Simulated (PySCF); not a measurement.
## Electronic structure of C$_{4}$H$_{13}$NO$_{3}$Si$_{2}$ in real space

```xyz
23

C    -4.1591   -0.4277   -0.5378
O    -2.7574   -0.6502   -0.4678
C    -1.9461    0.4112   -0.6016
O    -2.3384    1.5335   -0.7875
C    -0.5051    0.0064   -0.4339
C    -0.0996    0.2201    1.0281
Si    1.7263   -0.2073    1.3413
N     1.9206   -1.8718    0.9450
O     2.7046    0.6166    0.3495
Si    3.3467    1.2743   -0.9820
H    -4.5442   -0.8893   -1.4481
H    -4.3636    0.6445   -0.5512
H    -4.6178   -0.8915    0.3350
H     0.1142    0.6325   -1.0760
H    -0.3841   -1.0408   -0.7069
H    -0.2855    1.2610    1.2929
H    -0.7425   -0.3844    1.6685
H     2.1539    0.2337    2.6718
H     1.3338   -2.5580    1.3899
H     2.8546   -2.2324    0.8332
H     2.6510    0.7592   -2.1618
H     4.7516    0.8680   -0.9759
H     3.1812    2.7194   -0.8415
```

Geometry: GFN2-xTB.

Computed with PBE0/pcSseg-1, SCF density, gas phase, non-relativistic (PySCF 2.14.0).

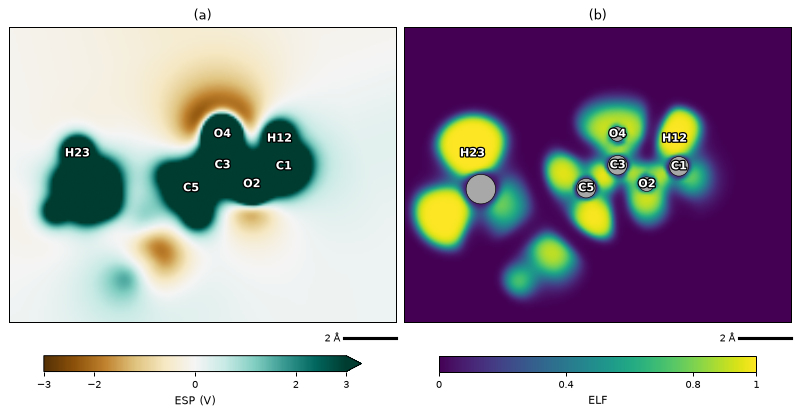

Figure 1. (a) electrostatic potential; (b) ELF on the plane of atoms C1, O2 and C3. Grey discs cover the atomic cores in the ELF map.

Describe what can be read from this map.

- Atoms in the plane: C, O and H.
- C–O (1.20 Å): the ELF peaks at about 0.85 between the atoms: a multiple bond.
- C–C (1.51 Å): the ELF peaks at about 0.95 between the atoms: localised, covalent bonding.
- C–O (1.34 Å): the ELF peaks at about 0.85 between the atoms (a polar covalent bond).
- The ELF also peaks beside N8, O2 and O4, away from the bonds: lone-pair regions.
- In this plane, outside the dense part of the molecule, the potential is most negative (−2.3 V) near O4.

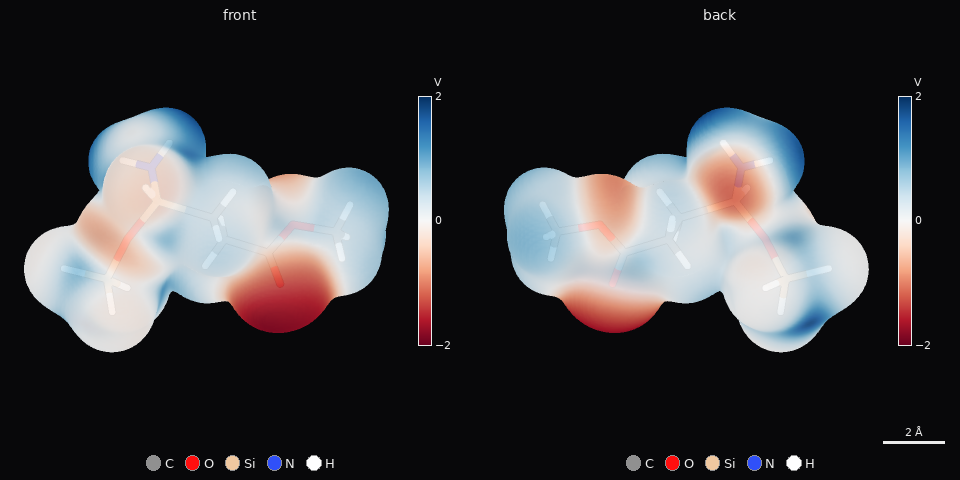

Figure 2. The molecular electrostatic potential painted on the density surface at 0.002 e/bohr³, seen from the front and from behind; red is negative and blue positive.

Describe the electrostatic potential map.

The most negative region (about −1.8 V) lies over O4, the most positive (about +1.7 V) over Si10, H19 and H20. O4 is a likely acceptor of a hydrogen bond.

How polar is the molecule by this calculation?

Its dipole moment is 2.94 D.

Time and hardware: the PBE0/pcSseg-1 NMR shielding run behind this (23 atoms in its input) took 76 s of wall time on one thread of Arm Neoverse V2, with a peak memory of 1.2 GiB. The host was shared, so the time is rough.
